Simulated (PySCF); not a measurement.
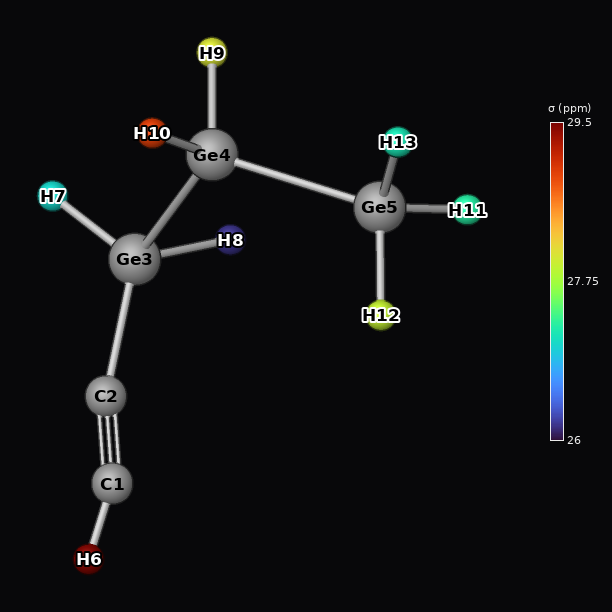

Atoms are coloured by their isotropic NMR shieldings (H only, the others grey). Geometry: a frame of a GFN2-xTB molecular-dynamics simulation, not a minimum. Level of theory: GIAO PBE0/pcSseg-1 NMR shielding, non-relativistic, gas phase (PySCF 2.14.0).

### Which H atom is the most shielded (lowest chemical shift)?

H6 (29.45 ppm).

### Which H atom is the least shielded (highest chemical shift)?

H8 (26.17 ppm).

### How wide is the range of H shifts?

3.28 ppm.

List the isotropic NMR shieldings of the H atoms.

| atom | σ (ppm) |
| --- | --- |
| H6 | 29.45 |
| H7 | 27.06 |
| H8 | 26.17 |
| H9 | 28.04 |
| H10 | 28.96 |
| H11 | 27.27 |
| H12 | 27.92 |
| H13 | 27.18 |

The PBE0/pcSseg-1 NMR shielding run behind this (13 atoms in its input) took 69 s of wall time on one thread (processor not recorded).
